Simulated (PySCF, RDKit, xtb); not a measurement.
# CH2BBr: a search for the lowest isomer, part 3 of 4

Given the formula CH2BBr and nothing else, which arrangement of the atoms is the most stable in the gas at 298.15 K, and what are its properties?

xtb, the unnamed code and PySCF; isolated molecules.

## (6) The relaxed candidates

```
label     spin  r2SCAN-D4/def2-SVP (kcal/mol)  B3LYP/6-31G*, relaxed (kcal/mol)
 c823  singlet                            0.0                               0.0
 c234  singlet                           37.2                              31.2
c823t  triplet                           60.4                              37.1
```

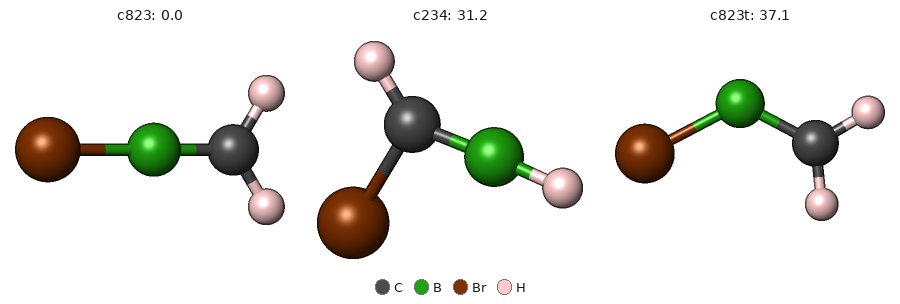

The relaxed structures, with energies at B3LYP/6-31G* in kcal/mol.

## (7) Vibrations and thermal terms

The lowest few go on as finalists. In this search the thermal terms come from GFN2-xTB at its own nearest minimum. The first, c823:

start.xyz

```xyz
5
c823
C      0.662576    -0.652154     0.378214
B      0.311231     0.556918    -0.197406
Br    -0.159928     2.173642    -0.968667
H      0.146075    -1.579266     0.139472
H      1.473043    -0.737861     1.098614
```

Started as:

```sh
$ xtb start.xyz --gfn 2 --ohess tight
```

Standard output (excerpt; [...] marks lines left out):

```text
[...]
         ::                     SUMMARY                     ::
         :::::::::::::::::::::::::::::::::::::::::::::::::::::
         :: total energy              -8.441777431405 Eh    ::
         :: gradient norm              0.000094358926 Eh/a0 ::
         :: HOMO-LUMO gap              3.308463273269 eV    ::
         ::.................................................::
         :: SCC energy                -8.540000473910 Eh    ::
         :: -> isotropic ES            0.029032651047 Eh    ::
         :: -> anisotropic ES          0.001594633208 Eh    ::
         :: -> anisotropic XC         -0.005355057284 Eh    ::
         :: -> dispersion             -0.002125991670 Eh    ::
         :: repulsion energy           0.098223042505 Eh    ::
         :: add. restraining           0.000000000000 Eh    ::
         :: total charge              -0.000000000000 e     ::
         :::::::::::::::::::::::::::::::::::::::::::::::::::::
[...]
          | TOTAL ENERGY               -8.441777431409 Eh   |
          | TOTAL ENTHALPY             -8.409880820818 Eh   |
          | TOTAL FREE ENERGY          -8.441015131380 Eh   |
          | GRADIENT NORM               0.000094562011 Eh/α |
[...]
```

## (8) Zero-point energy and free-energy terms

As xtb prints them, at 298.15 K, with its own treatment of low modes:

```
label  SMILES     spin  lowest mode (cm⁻¹)  zero-point (kcal/mol)  G − E (kcal/mol)
 c823   C=BBr  singlet                 204                   16.7               0.5
 c234   B=CBr  singlet                 120                   15.8              -1.3
c823t   C=BBr  triplet                 263                   16.5              -0.4
```

## (9) Energies at the top level

Each finalist gets a single point at CCSD(T)/def2-TZVP.

c823, CCSD(T)/def2-TZVP:

calc.py

```python
# C=BBr
from pyscf import gto, scf, cc

molecule = gto.M(
    atom=[
    ('C', (0.662576, -0.652154, 0.378214)),
    ('B', (0.311231, 0.556918, -0.197406)),
    ('Br', (-0.159928, 2.173642, -0.968667)),
    ('H', (0.146075, -1.579266, 0.139472)),
    ('H', (1.473043, -0.737861, 1.098614)),
],
    basis='def2-tzvp',
    verbose=3,
    charge=0,
    max_memory=3720,
)

mf = scf.RHF(molecule)
mf.max_cycle = 100
mf.conv_tol = 1e-09
mf.kernel()
if not mf.converged:
    mf = mf.newton().run(mf.mo_coeff, mf.mo_occ)

mycc = cc.CCSD(mf, frozen=11)
mycc.kernel()
e_t = mycc.ccsd_t()
e_tot = mycc.e_tot + e_t
print('E(%s) = %.9f' % ('CCSD(T)', e_tot))
```

Started as:

```sh
$ OMP_NUM_THREADS=2 python calc.py
```

Standard output:

```text
converged SCF energy = -2636.12561432565
E(CCSD) = -2636.670600394586  E_corr = -0.5449860689394054
CCSD(T) correction = -0.022791774106394
E(CCSD(T)) = -2636.693392169
```

Run time: 1.7 min. Hardware: 2 threads of Arm Neoverse N1, shared host; peak memory 1.1 GiB.

## (10) c234 at CCSD(T)/def2-TZVP

start.xyz

```xyz
5

C     -0.843485    -0.169189     0.002218
B      0.077422     0.819180    -0.295568
Br    -0.050594    -1.356048     1.329253
H     -1.844293    -0.440991    -0.296434
H      0.894029     1.633034    -0.510644
```

calc.py

```python
# B=CBr
from pyscf import gto, scf, cc

mol = gto.Mole()
mol.atom = 'start.xyz'
mol.basis = 'def2-tzvp'
mol.charge = 0
mol.verbose = 3
mol.max_memory = 3720
mol.build()

hf = scf.RHF(mol)
hf.max_cycle = 100
hf.conv_tol = 1e-09
hf.kernel()
if not hf.converged:
    hf = hf.newton().run(hf.mo_coeff, hf.mo_occ)

mycc = cc.CCSD(hf, frozen=11)
mycc.kernel()
e_t = mycc.ccsd_t()
e_final = mycc.e_tot + e_t
print('E(%s) = %.9f' % ('CCSD(T)', e_final))
```

Started as:

```sh
$ OMP_NUM_THREADS=2 python calc.py
```

Standard output:

```text
converged SCF energy = -2636.07356694067
E(CCSD) = -2636.6173186856  E_corr = -0.5437517449258822
CCSD(T) correction = -0.0229450047858959
E(CCSD(T)) = -2636.640263690
```

Run time: 1.8 min. Hardware: 2 threads of Arm Neoverse N1, shared host; peak memory 1.1 GiB.

## (11) The ranking

Energies in kcal/mol from c823; G adds the thermal terms to the CCSD(T)/def2-TZVP energy. The columns left of the relaxed level are at the tight-binding geometries.

```
label  SMILES     spin  r2SCAN-D4/def2-SVP  B3LYP/6-31G*  HF/def2-TZVP  MP2/def2-TZVP  CCSD(T)/def2-TZVP     G  share at equilibrium     T1
 c823   C=BBr  singlet                 0.0           0.0           0.0            0.0                0.0   0.0               100.0 %  0.011
 c234   B=CBr  singlet                37.2          31.2          32.7           34.4               33.3  31.5               < 0.1 %  0.011
c823t   C=BBr  triplet                60.4          37.1          16.7           44.3               42.2  41.3               < 0.1 %  0.014
```

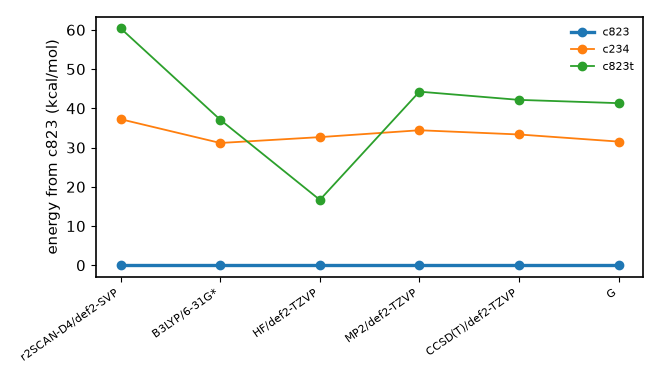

The finalists at each level, measured from c823.

Lowest found: c823, `C=BBr`, a singlet. Bond lengths: C1–B2 1.384 Å, B2–Br3 1.852 Å, C1–H4 1.088 Å, C1–H5 1.088 Å. Angles: C1–B2–Br3 179.9°, B2–C1–H4 122.2°, B2–C1–H5 122.2°, H4–C1–H5 115.6°.

```xyz
5

C     0.6626   -0.6522    0.3782
B     0.3112    0.5569   -0.1974
Br   -0.1599    2.1736   -0.9687
H     0.1461   -1.5793    0.1395
H     1.4730   -0.7379    1.0986
```

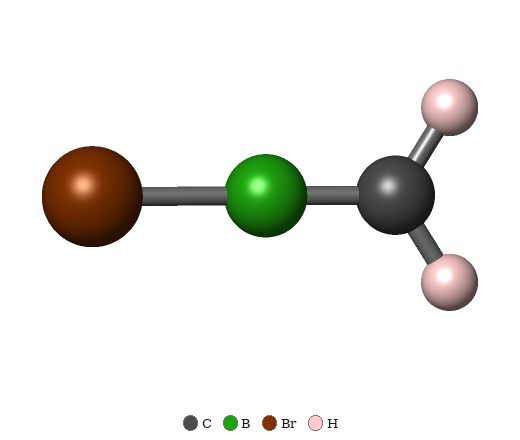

The lowest structure found, seen from a chosen angle (carbon dark grey, boron green, bromine brown, hydrogen pink).

## (12) Density, orbitals and dipole (PBE0/def2-TZVPD)

input.py

```python
import pyscf.grad
from pyscf import gto, dft

system = gto.Mole()
system.atom = [
    ('C', (0.662576, -0.652154, 0.378214)),
    ('B', (0.311231, 0.556918, -0.197406)),
    ('Br', (-0.159928, 2.173642, -0.968667)),
    ('H', (0.146075, -1.579266, 0.139472)),
    ('H', (1.473043, -0.737861, 1.098614)),
]
system.max_memory = 3720
system.verbose = 3
system.basis = 'def2-tzvpd'
system.spin = 0
system.build()

ks = dft.RKS(system, xc='pbe0')
ks = ks.density_fit(auxbasis='def2-universal-jkfit')
ks.max_cycle = 100
ks.conv_tol = 1e-09
ks.grids.level = 3
ks.kernel()
if not ks.converged:
    ks = ks.newton().run(ks.mo_coeff, ks.mo_occ)

etot = ks.e_tot
print(f'total energy: {etot:.8f} hartree')
grad = ks.Gradients().kernel()
ks.analyze()
```

Started as:

```sh
$ OMP_NUM_THREADS=2 python input.py
```

Standard output:

```text
converged SCF energy = -2637.92241641819
total energy: -2637.92241642 hartree
--------------- DFRKS gradients ---------------
         x                y                z
0 C     0.0010720417    -0.0037293491     0.0017744683
1 B     0.0004426573    -0.0013551688     0.0006889422
2 Br    -0.0021930546     0.0073957957    -0.0035323980
3 H    -0.0006947474    -0.0017630934    -0.0002100793
4 H     0.0013305664    -0.0004686344     0.0012520839
----------------------------------------------
**** MO energy ****
MO #1   energy= -483.300915542951  occ= 2
MO #2   energy= -62.700037590016   occ= 2
MO #3   energy= -56.4728735725531  occ= 2
MO #4   energy= -56.4711011028919  occ= 2
MO #5   energy= -56.4704446642227  occ= 2
MO #6   energy= -10.1996811464954  occ= 2
MO #7   energy= -8.8185166883266   occ= 2
MO #8   energy= -6.84464715973208  occ= 2
MO #9   energy= -6.62672944338206  occ= 2
MO #10  energy= -6.62077418430174  occ= 2
MO #11  energy= -6.61873279302954  occ= 2
MO #12  energy= -2.71327588114021  occ= 2
MO #13  energy= -2.71154371900011  occ= 2
MO #14  energy= -2.70993832465347  occ= 2
MO #15  energy= -2.7050000472489   occ= 2
MO #16  energy= -2.70488076361066  occ= 2
MO #17  energy= -0.8438514824539   occ= 2
MO #18  energy= -0.69926115403673  occ= 2
MO #19  energy= -0.48856392964883  occ= 2
MO #20  energy= -0.43347038208588  occ= 2
MO #21  energy= -0.419931943186927 occ= 2
MO #22  energy= -0.365320477972536 occ= 2
MO #23  energy= -0.360427141348857 occ= 2
MO #24  energy= -0.241236497105934 occ= 2
MO #25  energy= -0.0520071388266992 occ= 0
MO #26  energy= -0.011185235647087 occ= 0
MO #27  energy= 0.0217198384950074 occ= 0
MO #28  energy= 0.0274720286823197 occ= 0
MO #29  energy= 0.0370831322076417 occ= 0
MO #30  energy= 0.0422222590119917 occ= 0
MO #31  energy= 0.0446454680870805 occ= 0
MO #32  energy= 0.068873921407238  occ= 0
MO #33  energy= 0.0887644300902462 occ= 0
MO #34  energy= 0.0966133748918094 occ= 0
MO #35  energy= 0.100661017745015  occ= 0
MO #36  energy= 0.113888300732946  occ= 0
MO #37  energy= 0.12163500156369   occ= 0
MO #38  energy= 0.144314484999042  occ= 0
MO #39  energy= 0.158408787983077  occ= 0
MO #40  energy= 0.170029944394933  occ= 0
MO #41  energy= 0.185131935241296  occ= 0
MO #42  energy= 0.191104747210134  occ= 0
MO #43  energy= 0.193877060659664  occ= 0
MO #44  energy= 0.203809595634606  occ= 0
MO #45  energy= 0.21815491607642   occ= 0
MO #46  energy= 0.228339952140482  occ= 0
MO #47  energy= 0.230564566670506  occ= 0
MO #48  energy= 0.264299037652355  occ= 0
MO #49  energy= 0.276011563793641  occ= 0
MO #50  energy= 0.281205197463077  occ= 0
MO #51  energy= 0.285794760556404  occ= 0
MO #52  energy= 0.318524790443261  occ= 0
MO #53  energy= 0.319393303922199  occ= 0
MO #54  energy= 0.348635317527961  occ= 0
MO #55  energy= 0.349441333568796  occ= 0
MO #56  energy= 0.352036171543968  occ= 0
MO #57  energy= 0.363102584751147  occ= 0
MO #58  energy= 0.399400132039759  occ= 0
MO #59  energy= 0.42582926123941   occ= 0
MO #60  energy= 0.431617229144854  occ= 0
MO #61  energy= 0.431790048463698  occ= 0
MO #62  energy= 0.447451234478128  occ= 0
MO #63  energy= 0.466483631313526  occ= 0
MO #64  energy= 0.481748697720653  occ= 0
MO #65  energy= 0.487025125443494  occ= 0
MO #66  energy= 0.495278115869882  occ= 0
MO #67  energy= 0.505395701136285  occ= 0
MO #68  energy= 0.52202083549996   occ= 0
MO #69  energy= 0.537823223239457  occ= 0
MO #70  energy= 0.565378817348649  occ= 0
MO #71  energy= 0.582042566166975  occ= 0
MO #72  energy= 0.627875946092384  occ= 0
MO #73  energy= 0.633856205566335  occ= 0
MO #74  energy= 0.680498178098945  occ= 0
MO #75  energy= 0.682430792939997  occ= 0
MO #76  energy= 0.730588121127546  occ= 0
MO #77  energy= 0.760850067304705  occ= 0
MO #78  energy= 0.790957341991898  occ= 0
MO #79  energy= 0.901284579673201  occ= 0
MO #80  energy= 0.911713963594438  occ= 0
MO #81  energy= 0.990699457407381  occ= 0
MO #82  energy= 1.02936376092246   occ= 0
MO #83  energy= 1.05347128812186   occ= 0
MO #84  energy= 1.11919789505952   occ= 0
MO #85  energy= 1.16521880664352   occ= 0
MO #86  energy= 1.1753670568457    occ= 0
MO #87  energy= 1.21125408256267   occ= 0
MO #88  energy= 1.24983655946345   occ= 0
MO #89  energy= 1.33046473173696   occ= 0
MO #90  energy= 1.4245375954904    occ= 0
MO #91  energy= 1.42627679055478   occ= 0
MO #92  energy= 1.43827021108637   occ= 0
MO #93  energy= 1.4395791750936    occ= 0
MO #94  energy= 1.47458421131393   occ= 0
MO #95  energy= 1.48496973318137   occ= 0
MO #96  energy= 1.48540439301284   occ= 0
MO #97  energy= 1.50467399428854   occ= 0
MO #98  energy= 1.52306605438422   occ= 0
MO #99  energy= 1.54863231178783   occ= 0
MO #100 energy= 1.70034298336376   occ= 0
MO #101 energy= 1.70783305957229   occ= 0
MO #102 energy= 1.72000248624797   occ= 0
MO #103 energy= 1.74217241775126   occ= 0
MO #104 energy= 1.76808082672626   occ= 0
MO #105 energy= 1.7841564903349    occ= 0
MO #106 energy= 1.8130403354018    occ= 0
MO #107 energy= 1.82047998392654   occ= 0
MO #108 energy= 1.86006499190986   occ= 0
MO #109 energy= 1.88151713586483   occ= 0
MO #110 energy= 1.92433408643486   occ= 0
MO #111 energy= 1.93913177682978   occ= 0
MO #112 energy= 1.94509571849414   occ= 0
MO #113 energy= 1.9588938892352    occ= 0
MO #114 energy= 1.98367314583992   occ= 0
MO #115 energy= 2.06322994453223   occ= 0
MO #116 energy= 2.10447266282102   occ= 0
MO #117 energy= 2.19015821543439   occ= 0
MO #118 energy= 2.28563197998557   occ= 0
MO #119 energy= 2.32161409813532   occ= 0
MO #120 energy= 2.34334880269049   occ= 0
MO #121 energy= 2.38853116158156   occ= 0
MO #122 energy= 2.56558801830915   occ= 0
MO #123 energy= 2.57987530762426   occ= 0
MO #124 energy= 2.70520882720931   occ= 0
MO #125 energy= 2.70717337419101   occ= 0
MO #126 energy= 2.81656723835005   occ= 0
MO #127 energy= 2.86532927889726   occ= 0
MO #128 energy= 3.02863672503222   occ= 0
MO #129 energy= 3.18607192248852   occ= 0
MO #130 energy= 3.19437461344799   occ= 0
MO #131 energy= 3.36126971017893   occ= 0
MO #132 energy= 3.42368043829866   occ= 0
MO #133 energy= 3.4619913193906    occ= 0
MO #134 energy= 3.46540824407382   occ= 0
MO #135 energy= 3.58328465493247   occ= 0
MO #136 energy= 3.71309780743906   occ= 0
MO #137 energy= 3.84542319946544   occ= 0
MO #138 energy= 4.02525576683213   occ= 0
MO #139 energy= 4.12574079075437   occ= 0
MO #140 energy= 4.13153458649831   occ= 0
MO #141 energy= 4.13510293249864   occ= 0
MO #142 energy= 4.26380591476585   occ= 0
MO #143 energy= 4.2878775157187    occ= 0
MO #144 energy= 4.33260803506609   occ= 0
MO #145 energy= 4.58593804576663   occ= 0
MO #146 energy= 4.75221411803793   occ= 0
MO #147 energy= 7.85625552641803   occ= 0
MO #148 energy= 14.5044799766943   occ= 0
MO #149 energy= 22.6927503394648   occ= 0
 ** Mulliken atomic charges  **
charge of    0C =     -0.49217
charge of    1B =      0.09895
charge of    2Br =      0.06106
charge of    3H =      0.16610
charge of    4H =      0.16606
Dipole moment(X, Y, Z, Debye): -0.19222,  0.66190, -0.31539
```

Run time: 16 s. Hardware: 2 threads of Arm Neoverse N1, shared host; peak memory 1.3 GiB.

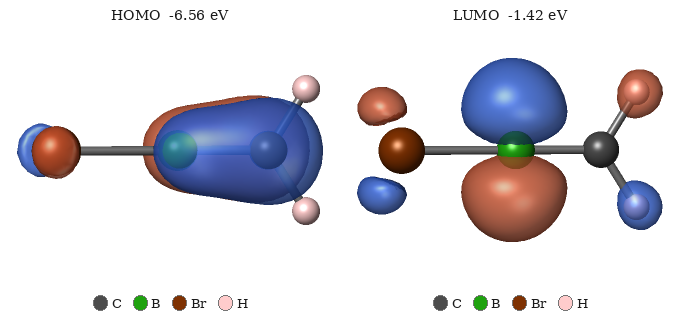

Frontier orbitals of this run, surfaces at ±0.2 Å^-3/2.

[end of part 3 of 4]
